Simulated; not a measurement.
Geometry relaxation, with input and output: GeHF₄

- system: GeHF₄, multiplicity 2
- method: UKS PBE0-D4/def2-SVP

The input holds or restrains some coordinates. It belongs to a series of runs on one base structure; here: pulled along the bonds that form and break, towards end A. Figures and captions count atoms from 1; the log counts them from 0 in places.

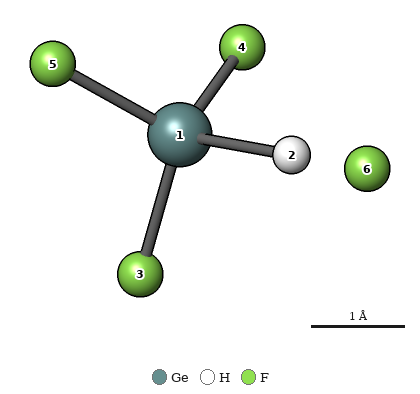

The structure as given in the input (ball-and-stick view, seen at a tilt; atoms are numbered from 1 in the order of the input). Sticks mark near contacts. Bond lengths as drawn: F–Ge 1.68 Å and Ge–H 1.80 Å.

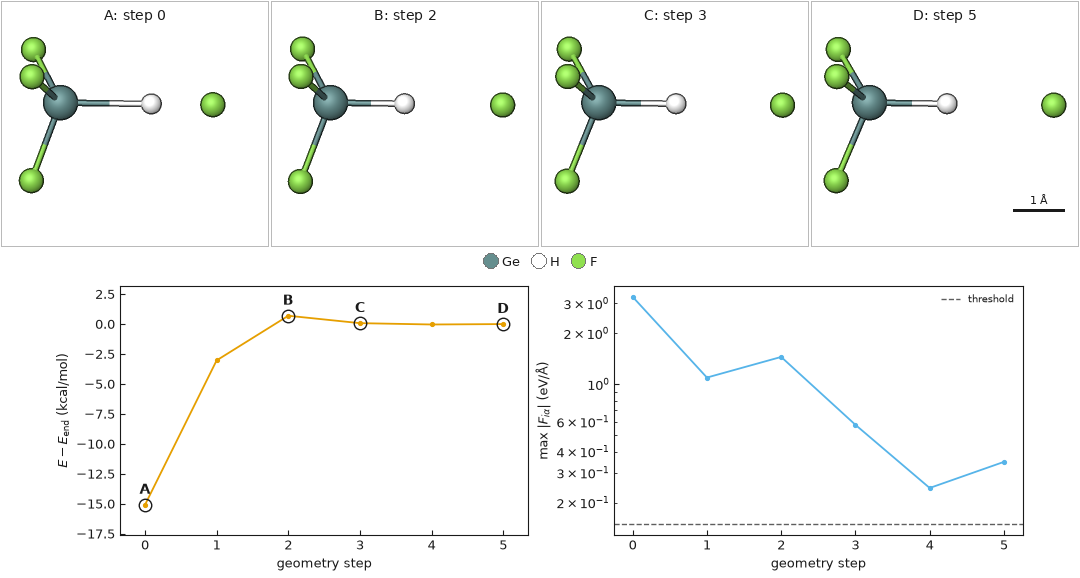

Frames of the restrained relaxation (ball-and-stick view, seen at a tilt) above the curves, on which the letters mark them (the first geometry is step 0 here and step 1 in the log).

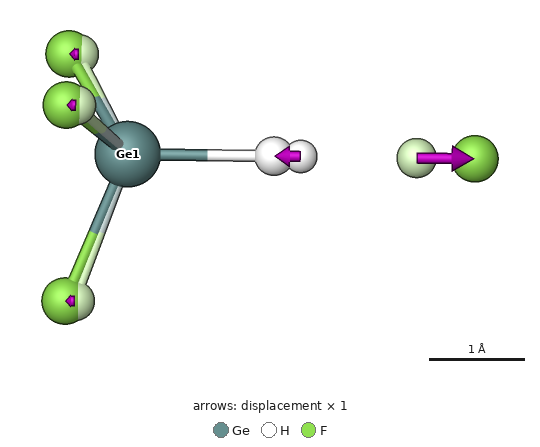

Start (faint) and end (solid) with the displacements as pink arrows, at true length (ball-and-stick view, seen at a tilt). The two geometries are laid on each other by the best rigid fit. Over 5 geometry steps the energy rises by 15.1 kcal/mol. The largest force component goes from 3.3 to 0.35 eV/Å. F6 moves most after the best rigid fit: 0.61 Å. Largest moves by element: F 0.61 Å, H 0.28 Å, Ge 0.02 Å. Distances before and after: Ge1–H2 1.800 → 1.540 Å, Ge1–F3 1.680 → 1.711 Å. Among the angles that change: F3–Ge1–F4 109.5° → 106.8°, H2–Ge1–F3 109.4° → 112.0°. (Atoms are counted from 1 in the order of the input.)

The input and output of the run follow.

## The input
```yaml
crystal:
  periodic: [false, false, false]
  atoms:
    - { symbol: Ge, position_ang: [0.0, 0.0, 0.0] }
    - { symbol: H, position_ang: [0.0, 0.0, 1.8] }
    - { symbol: F, position_ang: [1.5842, 0.0, -0.5594] }
    - { symbol: F, position_ang: [-0.7913, 1.3709, -0.5594] }
    - { symbol: F, position_ang: [-0.7913, -1.3709, -0.5594] }
    - { symbol: F, position_ang: [0.0, 0.0, 3.02] }
magnetization:
  spin_polarized: true
  initial_magnetization: 1
basis:
  gaussian: { orbitals: def2-SVP }
hamiltonian:
  xc: pbe0
  dispersion: d4
relax:
  f_tol: 0.15
  max_steps: 25
  restrain:
    - { distance: [1, 5], at: 2.12, k: 30.0 }
    - { distance: [0, 1], at: 1.55, k: 30.0 }
```

Launch command:
```bash
dft run input.yaml --threads 4 --pin off --max-ram 5120MiB --backend cpu --events-out ev --progress --plain --runs-dir out
```

## Log
```
The last accepted step is kept in [file] (removed where the run ends without a failure and the disk answers)
Engine: dft, x86_64-unknown-linux-gnu
Functional definition: PBE0
  parameter a = 0.25
  parameter kappa = 0.804
  parameter beta = 0.06672455060314922
  exchange = (1 - a)*pbe_x(kappa = kappa, mu = beta*pi^2/3) + a*exact_x
  correlation = pbe_c(beta = beta)
947 factors; integrals over basis functions are off by at most 5.0e-4 eV
mean field evaluation 1: about -67363.3161 eV, gradient 4.1e1 eV
mean field evaluation 2: about -67353.2020 eV, gradient 7.1e1 eV
mean field evaluation 4: about -67368.9679 eV, gradient 3.5e0 eV
mean field evaluation 8: about -67369.0292 eV, gradient 6.0e-2 eV
mean field evaluation 16: about -67369.0293 eV, gradient 8.8e-5 eV
mean field -67369.02925750 eV, -2475.7661608450 hartree, gradient 8.8e-5 eV, S^2 0.758577; 0 other end points of the search recorded, 0 dependent functions left out
the calculation of the forces begins
reference -67369.02927810 eV, -2475.7661616022 hartree; 35, 34 occupied and 58, 59 virtual orbitals, 947 factors
relax step   1: F+E_penalty+E_count = -67369.10307929 eV  Δ(F+E_penalty+E_count) = +0.000e0 eV  max|allowed force component| = 3.282e0 eV/Å  E_restraint = 13.08750000 eV  max|allowed force component, restraints' pulls added| = 3.147e1 eV/Å  Δτ_max = 0.0000 Å  (31 SCF iters, accepted)
  distance H 1 - F 5 = 1.2200 Å
  distance Ge 0 - H 1 = 1.8000 Å
these checks for a lower state are left out or cut short: starts, cluster_reference, orbital_swaps, neighbouring_geometries, increment
947 factors; integrals over basis functions are off by at most 9.3e-4 eV
mean field -67368.50833327 eV, -2475.7470172326 hartree, gradient 1.2e-5 eV, S^2 0.755942; 0 other end points of the search recorded, 0 dependent functions left out
the calculation of the forces begins
reference -67368.50835265 eV, -2475.7470179449 hartree; 35, 34 occupied and 58, 59 virtual orbitals, 947 factors
relax step   2: F+E_penalty+E_count = -67368.58036031 eV  Δ(F+E_penalty+E_count) = +5.227e-1 eV  max|allowed force component| = 1.095e0 eV/Å  E_restraint = 3.90367340 eV  max|allowed force component, restraints' pulls added| = 1.598e1 eV/Å  Δτ_max = 0.1972 Å  (47 SCF iters, accepted)
  distance H 1 - F 5 = 1.6109 Å
  distance Ge 0 - H 1 = 1.5822 Å
these checks for a lower state are left out or cut short: starts, cluster_reference, orbital_swaps, neighbouring_geometries, increment
947 factors; integrals over basis functions are off by at most 9.5e-4 eV
mean field evaluation 32: about -67368.3484 eV, gradient 3.1e-4 eV
mean field -67368.34838400 eV, -2475.7411392054 hartree, gradient 4.2e-6 eV, S^2 0.752001; 0 other end points of the search recorded, 0 dependent functions left out
the calculation of the forces begins
reference -67368.34840290 eV, -2475.7411399000 hartree; 35, 34 occupied and 58, 59 virtual orbitals, 947 factors
relax step   3: F+E_penalty+E_count = -67368.41884620 eV  Δ(F+E_penalty+E_count) = +1.615e-1 eV  max|allowed force component| = 1.450e0 eV/Å  E_restraint = 0.56055081 eV  max|allowed force component, restraints' pulls added| = 5.050e0 eV/Å  Δτ_max = 0.1949 Å  (72 SCF iters, accepted)
  distance H 1 - F 5 = 1.9454 Å
  distance Ge 0 - H 1 = 1.4671 Å
these checks for a lower state are left out or cut short: starts, cluster_reference, orbital_swaps, neighbouring_geometries, increment
947 factors; integrals over basis functions are off by at most 1.0e-3 eV
mean field -67368.37714598 eV, -2475.7421961887 hartree, gradient 3.8e-8 eV, S^2 0.751595; 0 other end points of the search recorded, 0 dependent functions left out
the calculation of the forces begins
reference -67368.37716506 eV, -2475.7421968899 hartree; 35, 34 occupied and 58, 59 virtual orbitals, 947 factors
relax step   4: F+E_penalty+E_count = -67368.44563613 eV  Δ(F+E_penalty+E_count) = -2.679e-2 eV  max|allowed force component| = 5.760e-1 eV/Å  E_restraint = 0.00688094 eV  max|allowed force component, restraints' pulls added| = 2.863e-1 eV/Å  Δτ_max = 0.1958 Å  (102 SCF iters, accepted)
  distance H 1 - F 5 = 2.1105 Å
  distance Ge 0 - H 1 = 1.5308 Å
these checks for a lower state are left out or cut short: starts, cluster_reference, orbital_swaps, neighbouring_geometries, increment
947 factors; integrals over basis functions are off by at most 1.1e-3 eV
mean field evaluation 64: about -67368.3820 eV, gradient 1.2e-5 eV
mean field -67368.38201654 eV, -2475.7423751786 hartree, gradient 2.9e-9 eV, S^2 0.751573; 0 other end points of the search recorded, 0 dependent functions left out
the calculation of the forces begins
reference -67368.38203556 eV, -2475.7423758775 hartree; 35, 34 occupied and 58, 59 virtual orbitals, 947 factors
relax step   5: F+E_penalty+E_count = -67368.45046688 eV  Δ(F+E_penalty+E_count) = -4.831e-3 eV  max|allowed force component| = 2.439e-1 eV/Å  E_restraint = 0.00545237 eV  max|allowed force component, restraints' pulls added| = 2.807e-1 eV/Å  Δτ_max = 0.0242 Å  (172 SCF iters, accepted)
  distance H 1 - F 5 = 2.1124 Å
  distance Ge 0 - H 1 = 1.5325 Å
these checks for a lower state are left out or cut short: starts, cluster_reference, orbital_swaps, neighbouring_geometries, increment
947 factors; integrals over basis functions are off by at most 1.1e-3 eV
mean field evaluation 96: about -67368.3806 eV, gradient 1.5e-4 eV
mean field -67368.38061267 eV, -2475.7423235871 hartree, gradient 1.8e-9 eV, S^2 0.751582; 0 other end points of the search recorded, 0 dependent functions left out
the calculation of the forces begins
reference -67368.38063171 eV, -2475.7423242867 hartree; 35, 34 occupied and 58, 59 virtual orbitals, 947 factors
relax step   6: F+E_penalty+E_count = -67368.44894758 eV  Δ(F+E_penalty+E_count) = +1.519e-3 eV  max|allowed force component| = 3.479e-1 eV/Å  E_restraint = 0.00186888 eV  max|allowed force component, restraints' pulls added| = 3.905e-2 eV/Å  Δτ_max = 0.0061 Å  (153 SCF iters, accepted)
  distance H 1 - F 5 = 2.1157 Å
  distance Ge 0 - H 1 = 1.5397 Å
947 factors; integrals over basis functions are off by at most 1.1e-3 eV
mean field evaluation 128: about -67368.3741 eV, gradient 4.9e-2 eV
mean field -67368.38061267 eV, -2475.7423235871 hartree, gradient 1.8e-9 eV, S^2 0.751582; 5 other end points of the search recorded, 0 dependent functions left out
the calculation of the forces begins
reference -67368.38063171 eV, -2475.7423242867 hartree; 35, 34 occupied and 58, 59 virtual orbitals, 947 factors
Total energy: -67368.44896662 eV, -2475.7448355484 hartree
Atom 0 at     0.000358     0.000000    -0.021624 Å, force     0.000055     0.000000     0.347915 eV/Å
Atom 1 at     0.000229    -0.000000     1.518081 Å, force     0.000100     0.000000    -0.190945 eV/Å
Atom 2 at     1.586181    -0.000000    -0.662719 Å, force     0.025007    -0.000000    -0.009921 eV/Å
Atom 3 at    -0.792494     1.373331    -0.662854 Å, force    -0.012576     0.021858    -0.009999 eV/Å
Atom 4 at    -0.792494    -1.373331    -0.662854 Å, force    -0.012576    -0.021858    -0.009999 eV/Å
Atom 5 at    -0.000180    -0.000000     3.633769 Å, force    -0.000010    -0.000000    -0.127052 eV/Å
Dipole moment:    -0.000009     0.000000     0.402753 e Å
```

## Trajectory as extended XYZ (Å, eV, eV/Å), 6 frames, from step=1 to step=6
```
6
Properties=species:S:1:pos:R:3:forces:R:3 step=1 energy=-67369.10308
Ge    0.0000    0.0000    0.0000    0.0432   0.0000   1.7231
H     0.0000    0.0000    1.8000    0.0003   0.0000   3.0349
F     1.5842    0.0000   -0.5594    1.0495   0.0000  -0.4813
F    -0.7913    1.3709   -0.5594   -0.5464   0.9467  -0.4972
F    -0.7913   -1.3709   -0.5594   -0.5464  -0.9467  -0.4972
F     0.0000    0.0000    3.0200   -0.0002   0.0000  -3.2825
6
Properties=species:S:1:pos:R:3:forces:R:3 step=2 energy=-67368.58036
Ge    0.0001    0.0000    0.0241    0.0201   0.0000   1.0952
H     0.0001    0.0000    1.6063   -0.0003   0.0000   0.2570
F     1.5909    0.0000   -0.5685    0.3450   0.0000  -0.2167
F    -0.7948    1.3772   -0.5687   -0.1825   0.3158  -0.2241
F    -0.7948   -1.3772   -0.5687   -0.1825  -0.3158  -0.2241
F     0.0000    0.0000    3.2172    0.0001   0.0000  -0.6873
6
Properties=species:S:1:pos:R:3:forces:R:3 step=3 energy=-67368.41885
Ge    0.0003    0.0000   -0.0004    0.0056   0.0000  -0.3073
H     0.0002    0.0000    1.4667   -0.0003   0.0000   1.4498
F     1.6003    0.0000   -0.5787    0.2399   0.0000  -0.3164
F    -0.7995    1.3854   -0.5789   -0.1227   0.2126  -0.3183
F    -0.7995   -1.3854   -0.5789   -0.1227  -0.2126  -0.3183
F    -0.0001    0.0000    3.4121    0.0001   0.0000  -0.1895
6
Properties=species:S:1:pos:R:3:forces:R:3 step=4 energy=-67368.44564
Ge    0.0003    0.0000   -0.0334    0.0008   0.0000   0.5760
H     0.0002    0.0000    1.4974   -0.0001   0.0000  -0.0043
F     1.5954    0.0000   -0.6432    0.0695   0.0000  -0.1456
F    -0.7971    1.3813   -0.6435   -0.0351   0.0610  -0.1459
F    -0.7971   -1.3813   -0.6435   -0.0351  -0.0610  -0.1459
F    -0.0001    0.0000    3.6079    0.0001   0.0000  -0.1342
6
Properties=species:S:1:pos:R:3:forces:R:3 step=5 energy=-67368.45047
Ge    0.0003    0.0000   -0.0155    0.0007   0.0000   0.2439
H     0.0002    0.0000    1.5170   -0.0001   0.0000  -0.0710
F     1.5813    0.0000   -0.6628    0.1087   0.0000  -0.0160
F    -0.7900    1.3691   -0.6631   -0.0546   0.0945  -0.0160
F    -0.7900   -1.3691   -0.6631   -0.0546  -0.0945  -0.0160
F    -0.0001    0.0000    3.6294    0.0000   0.0000  -0.1248
6
Properties=species:S:1:pos:R:3:forces:R:3 step=6 energy=-67368.44895
Ge    0.0004    0.0000   -0.0216    0.0001   0.0000   0.3479
H     0.0002    0.0000    1.5181    0.0001   0.0000  -0.1909
F     1.5862    0.0000   -0.6627    0.0250   0.0000  -0.0099
F    -0.7925    1.3733   -0.6629   -0.0126   0.0219  -0.0100
F    -0.7925   -1.3733   -0.6629   -0.0126  -0.0219  -0.0100
F    -0.0002    0.0000    3.6338    0.0000   0.0000  -0.1271
```

## Results in brief

```csv
quantity,value
outcome,converged under the restraints of the input
total energy,−67368.4490 eV
mean-field energy,−67368.3806 eV
⟨S²⟩,0.752
"largest force (length of the vector) at the end, held atoms and coordinates included",0.348 eV/Å
hardware,"4 threads of Intel Xeon (Emerald Rapids), 12 GiB of memory available, shared host"
wall time,22 s (CPU time 81 s)
peak memory,0.35 GiB
```
